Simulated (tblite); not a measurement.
# C$_{11}$H$_{10}$O$_{3}$W: relaxed scan

C$_{11}$H$_{10}$O$_{3}$W (W(o-xylene)(CO)3), computed with GFN2-xTB relaxed scan under a harmonic restraint, gas phase (tblite 0.8.0).

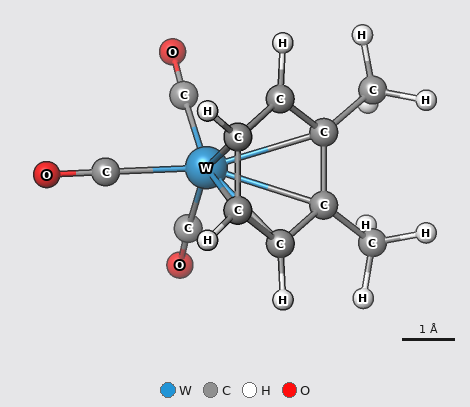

**Figure 1.** The structure as given in the input (ball-and-stick view, seen at a tilt). Sticks mark near contacts. Bond lengths as drawn: C–C 1.39 to 1.50 Å, C–H 1.08 to 1.09 Å, C–O 1.15 Å and C–W 1.95 to 2.40 Å.

Input file:
```
{"job": {"xc": "GFN2-xTB", "basis": "xTB", "coordinate": [["t", [19, 0, [2, 3, 5, 6, 7, 8], 2], 0.3333333333333333], ["t", [21, 0, [2, 3, 5, 6, 7, 8], 2], 0.3333333333333333], ["t", [23, 0, [2, 3, 5, 6, 7, 8], 2], 0.3333333333333333]], "kind": "drive"}, "charge": 0, "multiplicity": 1}
W     -0.417589    -0.618289    -1.040192
C      2.236324     0.691415     0.932465
C      0.881365     0.049418     0.865586
C     -0.288495     0.831497     0.870734
C     -0.214672     2.328655     0.945547
C     -1.553332     0.183945     0.899439
C     -1.653720    -1.206051     0.931006
C     -0.476165    -1.991207     0.924813
C      0.769817    -1.367299     0.895477
H      2.352238     1.229021     1.875454
H      2.371753     1.407051     0.122130
H      3.023159    -0.056554     0.861739
H      0.209486     2.636876     1.903210
H     -1.204120     2.770261     0.848447
H      0.418361     2.731400     0.155805
H     -2.450939     0.790675     0.967388
H     -2.622684    -1.683989     1.022185
H     -0.545994    -3.069925     1.012600
H      1.674102    -1.963941     0.960159
C      1.068902    -0.636853    -2.309822
O      1.972218    -0.633512    -3.016962
C     -1.141891     0.688305    -2.301548
O     -1.571395     1.485680    -3.005476
C     -1.191706    -1.900854    -2.300465
O     -1.655948    -2.671589    -3.010572
```

The first line tells a small driver script what to run in tblite; the rest is the geometry in Å.

Machine: 1 CPU thread, shared host.

Run as:
```bash
OMP_NUM_THREADS=1 python <driver script> task.json out
```

Output:
```
point  coordinate     E/eV
  0     37.400    -1180.16150
  1     47.400    -1180.15785
  2     57.500    -1180.15666
  3     67.600    -1180.16179
  4     77.600    -1180.17034
  5     87.500    -1180.17568
  6     97.400    -1180.17343
  7    107.300    -1180.16546
  8    117.400    -1180.15811
  9    127.500    -1180.15644
 10    137.500    -1180.15925
 11    147.500    -1180.16226
```

Summary:

```tsv
quantity	value
outcome	converged
wall time	12 s
peak memory	0.17 GiB
```

Hardware: one thread of Arm Neoverse N1. The machine was shared with other jobs.
